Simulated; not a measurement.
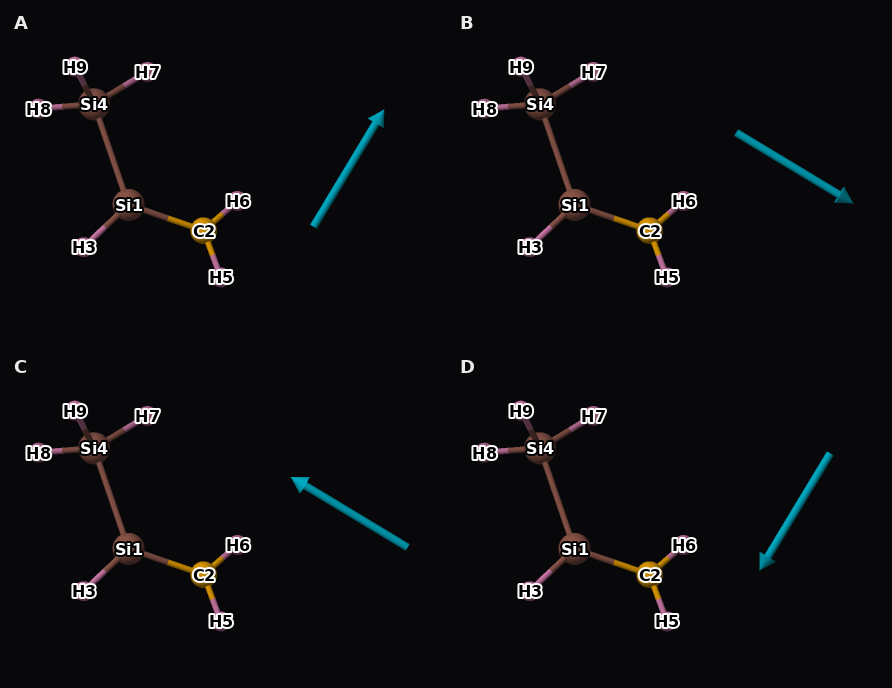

The same molecule four times, each with an arrow. The computed structure is the end point of a PBE0-D4/def2-TZVP optimisation. Level of theory: RKS PBE0-D4/def2-TZVP.

Question: Which arrow points along the dipole moment, from the negative to the positive end?

Answer: C. The dipole moment is 0.71 D; it points from the side of H5 to the side of H8, H9 (the outermost atoms at the two ends).

The PBE0-D4/def2-TZVP vibrational analysis behind this (9 atoms in its input) needed 47 s (wall time) on 4 threads of Arm Neoverse V2. The host was shared, so the time is rough. The program was a development build.
